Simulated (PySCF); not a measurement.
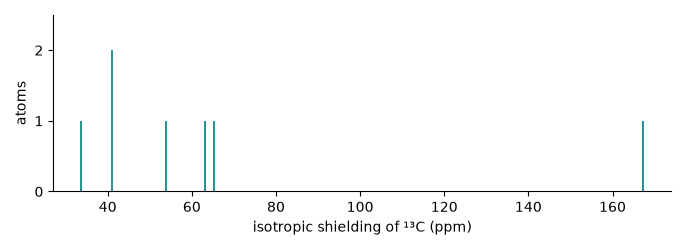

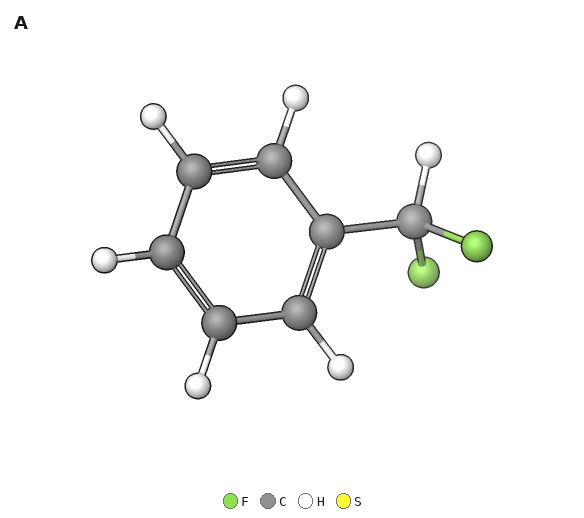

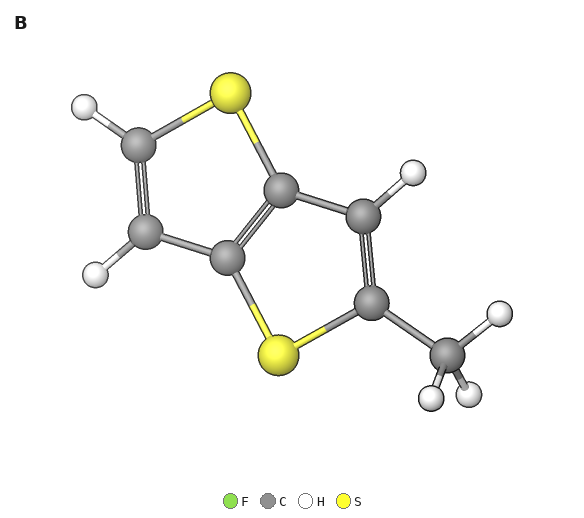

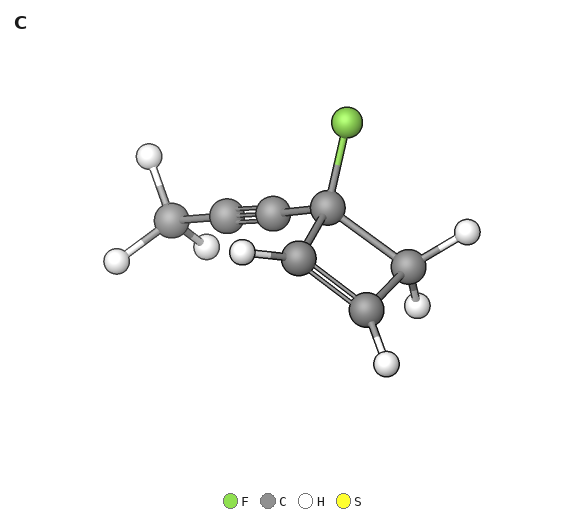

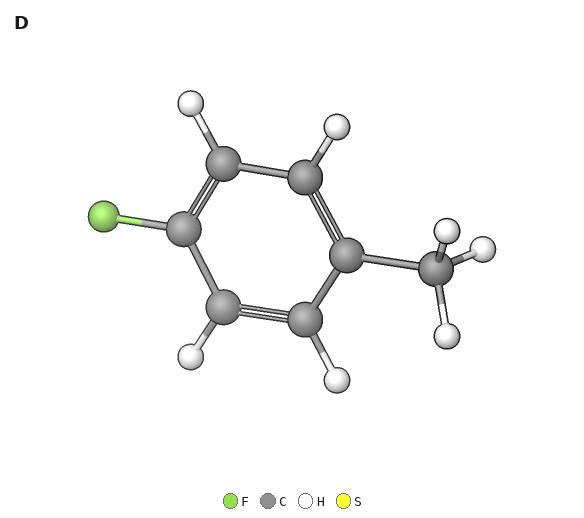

The sticks are computed shieldings of one of the molecules, for one fixed geometry (GFN2-xTB) with near-equal lines merged to their mean. Low shielding means a high chemical shift. Method: GIAO PBE0/pcSseg-1 NMR shielding, non-relativistic, gas phase (PySCF 2.14.0).

Question: Which molecule gives this pattern?

Answer: B, `Cc1cc2sccc2s1`. Its 7 C atoms give lines at 33.7, 41.0 (2 atoms), 53.8, 63.2, 65.3, 167.3 ppm.

Timing: 4 timed runs behind this (PBE0/pcSseg-1 NMR shielding; inputs of 15 atoms) needed 19 to 33 s of wall time each, on one thread (processor not recorded).
